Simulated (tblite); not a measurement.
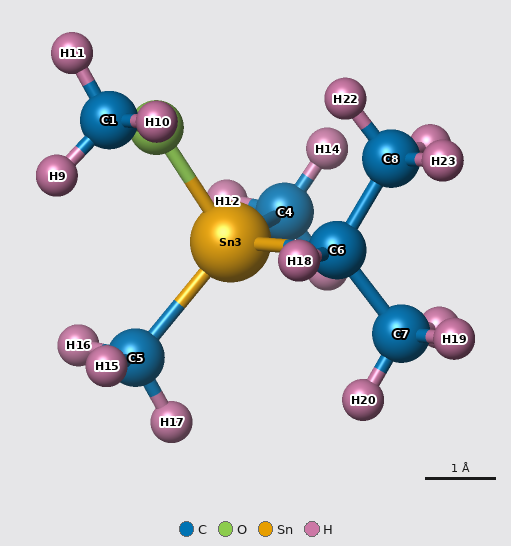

Figure 1. The starting structure (ball-and-stick view, seen at a tilt; atoms are numbered from 1 in the order of the input). Sticks mark near contacts.

## Geometry relaxation of C$_{6}$H$_{16}$OSn

C$_{6}$H$_{16}$OSn, SMILES C[O][Sn]([CH3])([CH3])[CH](C)C, computed with IPEA1-xTB, R-SCC, ALPB solvent chcl3 (tblite 0.8.0).

The geometry comes from this level: PBE0-D4/def2-TZVP.

### Input file (job.py)
```python
import json
import numpy as np
from ase import Atoms
from ase.units import Bohr
from tblite.ase import TBLite
from ase.units import Hartree
from ase.units import Debye
from ase.optimize import BFGS

molecule = Atoms(["C", "O", "Sn", "C", "C", "C", "C", "C", "H", "H", "H", "H", "H", "H", "H", "H", "H", "H", "H", "H", "H", "H", "H", "H"], positions=Bohr * np.array([
    [2.810590, 3.502418, 3.232188],
    [3.393570, 1.254211, 1.975331],
    [1.215472, 0.090896, -0.851511],
    [3.012790, -3.346138, -1.945473],
    [1.331879, 2.973295, -3.694037],
    [-2.518816, -0.440306, 0.721119],
    [-4.346748, -1.432790, -1.265739],
    [-2.397118, -2.150130, 3.028475],
    [2.831755, 5.160842, 1.975898],
    [0.949398, 3.449695, 4.162878],
    [4.224483, 3.832743, 4.708064],
    [4.955807, -2.952319, -2.505966],
    [2.022763, -4.222593, -3.526607],
    [3.031877, -4.653640, -0.353757],
    [0.508336, 4.720158, -2.974240],
    [3.286423, 3.330075, -4.241301],
    [0.270987, 2.380488, -5.360208],
    [-3.134678, 1.446207, 1.311848],
    [-6.249702, -1.654077, -0.475833],
    [-4.500950, -0.169886, -2.894494],
    [-3.769437, -3.291525, -1.967772],
    [-1.092073, -1.433357, 4.458998],
    [-4.263222, -2.338536, 3.910032],
    [-1.772752, -4.056108, 2.521462],
]))
start = molecule.get_positions()

molecule.calc = TBLite(method="IPEA1-xTB", solvation=("alpb", "chcl3"), verbosity=0)
opt = BFGS(molecule, trajectory="opt.traj", logfile="-")
done = opt.run(fmax=0.5, steps=400)
print("converged:", done, "after", opt.nsteps, "steps")
print(f"E: {molecule.get_potential_energy() / Hartree:.6f} Eh")
print(f"Dipole: {np.linalg.norm(molecule.get_dipole_moment()) / Debye:.4f} D")
print("Charges:", np.round(molecule.get_charges(), 4))
print("Final positions (angstrom):")
for a in molecule:
    print(f"{a.symbol:<2} {a.x:12.6f} {a.y:12.6f} {a.z:12.6f}")
print(f"largest displacement {np.linalg.norm(molecule.positions - start, axis=1).max():.4f} angstrom")
json.dump(dict(energy=molecule.get_potential_energy(), forces=molecule.get_forces().tolist(), dipole=molecule.get_dipole_moment().tolist(), charges=molecule.get_charges().tolist(),
               symbols=molecule.get_chemical_symbols(), start=start.tolist(), final=molecule.positions.tolist(), success=bool(done)), open("results.json", "w"))
```

Machine: 1 thread of AMD EPYC (Zen 3), 189 GiB of memory available, shared host.

Command:
```bash
python job.py
```

### Log
```
Step     Time          Energy          fmax
BFGS:    0 19:31:14     -834.220711        1.004811
BFGS:    1 19:31:14     -834.260414        0.598000
BFGS:    2 19:31:14     -834.302979        0.405792
converged: True after 2 steps
E: -30.660069 Eh
Dipole: 4.3608 D
Charges: [ 0.023  -0.3812  0.2188 -0.0848 -0.0869 -0.0431 -0.0574 -0.057   0.0193
  0.0184  0.0178  0.0413  0.0459  0.0383  0.0432  0.0426  0.0464  0.0313
  0.0213  0.0261  0.0248  0.016   0.0171  0.019 ]
Final positions (angstrom):
C      1.489710     1.867858     1.724142
O      1.820850     0.664981     1.064798
Sn     0.614545     0.033029    -0.475313
C      1.605991    -1.780427    -1.028249
C      0.708011     1.585737    -1.962259
C     -1.341050    -0.228857     0.390457
C     -2.307577    -0.764031    -0.669085
C     -1.277109    -1.144873     1.607957
H      1.495621     2.726994     1.048867
H      0.506035     1.826685     2.198366
H      2.235534     2.033118     2.495614
H      2.630628    -1.576872    -1.331554
H      1.076671    -2.240233    -1.864713
H      1.611230    -2.476526    -0.192193
H      0.270620     2.506700    -1.584377
H      1.738634     1.772769    -2.254206
H      0.146582     1.268732    -2.840404
H     -1.677332     0.761801     0.703212
H     -3.305065    -0.873256    -0.249417
H     -2.377595    -0.089938    -1.525150
H     -1.993304    -1.738861    -1.040200
H     -0.582024    -0.755831     2.354678
H     -2.256469    -1.235637     2.069173
H     -0.938636    -2.143261     1.333055
largest displacement 0.0407 angstrom
```

### Trajectory as extended XYZ (Å, eV, eV/Å), 3 frames, from step=0 to step=2
```
24
Properties=species:S:1:pos:R:3:forces:R:3 step=0 energy=-834.22071
C     1.4873    1.8534    1.7104    0.0007   0.5378   0.4426
O     1.7958    0.6637    1.0453    0.6263  -0.0515   0.4350
Sn    0.6432    0.0481   -0.4506   -0.7214  -0.3684  -0.5946
C     1.5943   -1.7707   -1.0295    0.3214  -0.1899   0.0825
C     0.7048    1.5734   -1.9548    0.0944   0.3119  -0.1509
C    -1.3329   -0.2330    0.3816   -0.0582   0.3019   0.2223
C    -2.3002   -0.7582   -0.6698   -0.3312  -0.3058  -0.0280
C    -1.2685   -1.1378    1.6026   -0.3757  -0.3398   0.1829
H     1.4985    2.7310    1.0456   -0.0632  -0.1556   0.1058
H     0.5024    1.8255    2.2029    0.1509   0.0196  -0.1427
H     2.2355    2.0282    2.4914   -0.0684   0.0456  -0.0175
H     2.6225   -1.5623   -1.3261    0.1200  -0.3047  -0.1038
H     1.0704   -2.2345   -1.8662    0.1008  -0.1195   0.0056
H     1.6044   -2.4626   -0.1872    0.1305  -0.2601  -0.1294
H     0.2690    2.4978   -1.5739    0.0473   0.1396  -0.2262
H     1.7391    1.7622   -2.2444   -0.0486   0.2044  -0.1897
H     0.1434    1.2597   -2.8365    0.0655   0.1717  -0.0648
H    -1.6588    0.7653    0.6942   -0.3466  -0.1482   0.1528
H    -3.3072   -0.8753   -0.2518    0.1658   0.0660   0.0052
H    -2.3818   -0.0899   -1.5317    0.1001   0.0152   0.1300
H    -1.9947   -1.7418   -1.0413    0.0113   0.1430   0.0452
H    -0.5779   -0.7585    2.3596   -0.0453   0.0857  -0.0852
H    -2.2560   -1.2375    2.0691    0.1425   0.0642  -0.0693
H    -0.9381   -2.1464    1.3343   -0.0190   0.1370  -0.0081
24
Properties=species:S:1:pos:R:3:forces:R:3 step=1 energy=-834.26041
C     1.4873    1.8611    1.7167    0.0917   0.0384   0.1022
O     1.8048    0.6630    1.0515    0.3594   0.0985   0.3302
Sn    0.6329    0.0428   -0.4591   -0.4064  -0.2244  -0.3770
C     1.5989   -1.7734   -1.0283    0.1398  -0.1907  -0.0312
C     0.7062    1.5778   -1.9570    0.0325   0.1738  -0.1411
C    -1.3337   -0.2287    0.3848   -0.2565  -0.1308   0.1263
C    -2.3049   -0.7626   -0.6702    0.0349   0.0698   0.0542
C    -1.2739   -1.1426    1.6052    0.0303   0.0548   0.0299
H     1.4976    2.7288    1.0471   -0.0498  -0.0043   0.0237
H     0.5046    1.8258    2.2009   -0.0054   0.0267  -0.0369
H     2.2345    2.0288    2.4912    0.0669   0.1447   0.1783
H     2.6242   -1.5667   -1.3276    0.1964  -0.2663  -0.1094
H     1.0718   -2.2362   -1.8661    0.1437  -0.1051   0.0516
H     1.6063   -2.4663   -0.1890    0.1366  -0.2843  -0.0673
H     0.2697    2.4998   -1.5771    0.0168   0.2072  -0.1846
H     1.7384    1.7651   -2.2471    0.0287   0.2090  -0.1940
H     0.1443    1.2622   -2.8374    0.0591   0.1815  -0.0875
H    -1.6638    0.7632    0.6964   -0.3779   0.0081   0.1989
H    -3.3048   -0.8744   -0.2517   -0.0772   0.0151   0.0863
H    -2.3804   -0.0897   -1.5298    0.0652  -0.0161   0.1263
H    -1.9945   -1.7398   -1.0407    0.0426  -0.0245  -0.0011
H    -0.5786   -0.7573    2.3584   -0.1147   0.0201  -0.1069
H    -2.2540   -1.2366    2.0681   -0.1547   0.0098   0.0692
H    -0.9384   -2.1444    1.3342   -0.0024  -0.0111  -0.0400
24
Properties=species:S:1:pos:R:3:forces:R:3 step=2 energy=-834.30298
C     1.4897    1.8679    1.7241    0.1633  -0.2844  -0.0988
O     1.8209    0.6650    1.0648   -0.0209   0.0542  -0.0168
Sn    0.6145    0.0330   -0.4753    0.0796   0.0046   0.0113
C     1.6060   -1.7804   -1.0283    0.0698  -0.1462  -0.0522
C     0.7080    1.5857   -1.9623    0.0088   0.0728  -0.0810
C    -1.3411   -0.2289    0.3905   -0.3132  -0.1136   0.0725
C    -2.3076   -0.7640   -0.6691    0.1170   0.0877   0.1495
C    -1.2771   -1.1449    1.6080    0.0226   0.1131  -0.0926
H     1.4956    2.7270    1.0489   -0.0164   0.1141  -0.0342
H     0.5060    1.8267    2.1984   -0.1029   0.0214   0.0567
H     2.2355    2.0331    2.4956    0.1200   0.2430   0.3020
H     2.6306   -1.5769   -1.3316    0.1804  -0.2194  -0.0811
H     1.0767   -2.2402   -1.8647    0.1296  -0.1546  -0.0052
H     1.6112   -2.4765   -0.1922    0.1346  -0.2554  -0.0353
H     0.2706    2.5067   -1.5844    0.0014   0.2255  -0.1405
H     1.7386    1.7728   -2.2542    0.0721   0.1890  -0.1706
H     0.1466    1.2687   -2.8404    0.0195   0.1760  -0.1650
H    -1.6773    0.7618    0.7032   -0.3153  -0.0403   0.1698
H    -3.3051   -0.8733   -0.2494   -0.1640  -0.0195   0.0780
H    -2.3776   -0.0899   -1.5252    0.0314   0.0381   0.0449
H    -1.9933   -1.7389   -1.0402    0.0304  -0.0573   0.0031
H    -0.5820   -0.7558    2.3547   -0.0387   0.0420   0.0073
H    -2.2565   -1.2356    2.0692   -0.1997  -0.0297   0.1108
H    -0.9386   -2.1433    1.3331   -0.0094  -0.0611  -0.0325
```

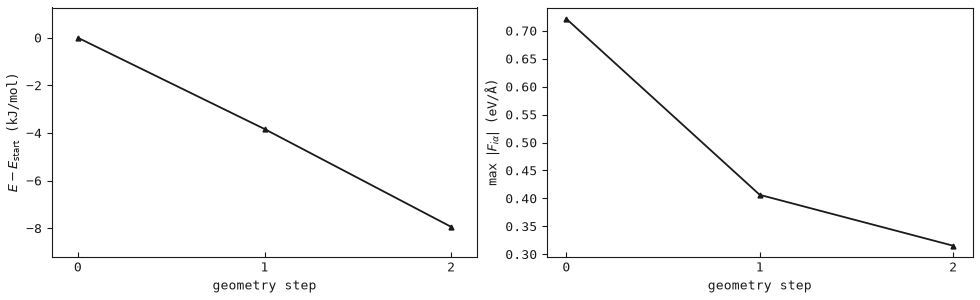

Figure 2. Progress of the relaxation, step by step (steps are counted from 0).

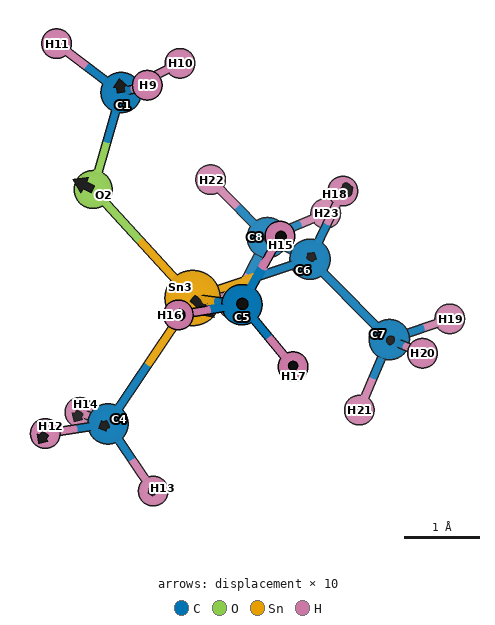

Figure 3. The starting structure with the displacements as black arrows, magnified 10 times (ball-and-stick view, seen at a tilt). The two geometries are laid on each other by the best rigid fit. The energy falls by 7.94 kJ/mol in 2 geometry steps. The largest force component goes from 0.72 to 0.32 eV/Å. The atom that moves furthest after the best rigid fit is Sn3 (0.041 Å). Largest moves by element: Sn 0.041 Å, O 0.032 Å, H 0.021 Å, C 0.020 Å. Among the contacts that change: O2–Sn3 1.986 → 2.056 Å, C1–O2 1.397 → 1.411 Å, Sn3–C5 2.143 → 2.152 Å, C1–H10 1.102 → 1.093 Å. (Atoms are counted from 1 in the order of the input.)

### Summary

```csv
quantity,value
outcome,converged
total energy,−30.660069 hartree
largest force,0.406 eV/Å
dipole moment,4.36 D
wall time,1.3 s
peak memory,0.09 GiB
```

Settings chosen away from the usual ones: fmax. These settings are looser than, or depart from, a standard set-up, so the numbers are not reference values for this system.
